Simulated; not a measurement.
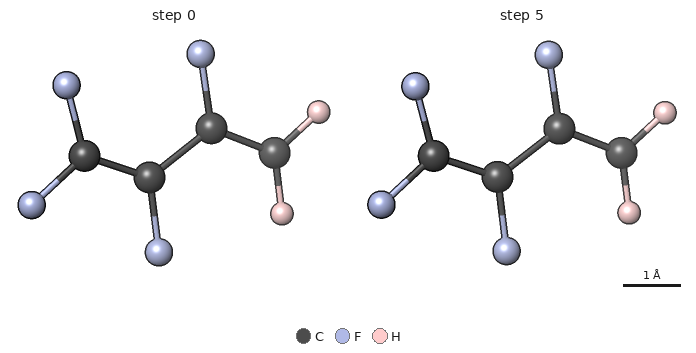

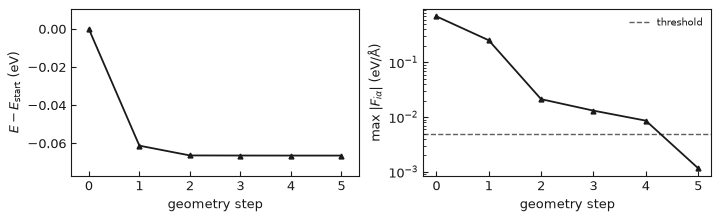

First and last geometry of a relaxation of C₄H₂F₄, with the history of the run. A ball-and-stick model, seen at a tilt.

The start comes from PBE-D4/def2-SVP.

Method: RKS PBE0-D4/def2-TZVP.

Input file:
```yaml
crystal:
  periodic: [false, false, false]
  atoms:
    - {symbol: C, position_ang: [1.487195, 0.171076, -1.197164]}
    - {symbol: C, position_ang: [0.717192, -0.269517, -0.184020]}
    - {symbol: F, position_ang: [1.134101, -1.253271, 0.636486]}
    - {symbol: C, position_ang: [-0.611522, 0.245131, 0.133421]}
    - {symbol: F, position_ang: [-1.061619, 1.223459, -0.677082]}
    - {symbol: C, position_ang: [-1.426761, -0.153690, 1.143439]}
    - {symbol: F, position_ang: [-2.618807, 0.377314, 1.345547]}
    - {symbol: F, position_ang: [-1.137188, -1.092382, 2.021281]}
    - {symbol: H, position_ang: [1.123960, 0.973572, -1.849881]}
    - {symbol: H, position_ang: [2.476349, -0.272891, -1.369228]}
basis:
  gaussian: {orbitals: def2-TZVP}
hamiltonian: {xc: pbe0, dispersion: d4}
relax: {f_tol: 0.005, max_steps: 150}
```

Launched with:
```bash
dft run in.yaml --threads 8 --pin off --events-out ev --progress --plain --max-ram 18278MiB
```

Question: What do the curves and the structures tell?

Answer: It converged. The largest moves after the best rigid fit, 0.035 Å, are those of F7 and H10. By element the largest moves are F 0.035 Å, H 0.035 Å, C 0.023 Å. Near-neighbour distances that change, for instance: C4–C6 1.358 → 1.333 Å, C1–C2 1.347 → 1.324 Å, C1–H10 1.098 → 1.081 Å, C6–F8 1.317 → 1.303 Å. After 5 geometry steps the energy has fallen by 0.066 eV. Largest force component: 0.69 eV/Å at the start, 0.0012 eV/Å at the end. Cost: 20 s on 8 threads of Arm Neoverse V1, with other jobs on the host.
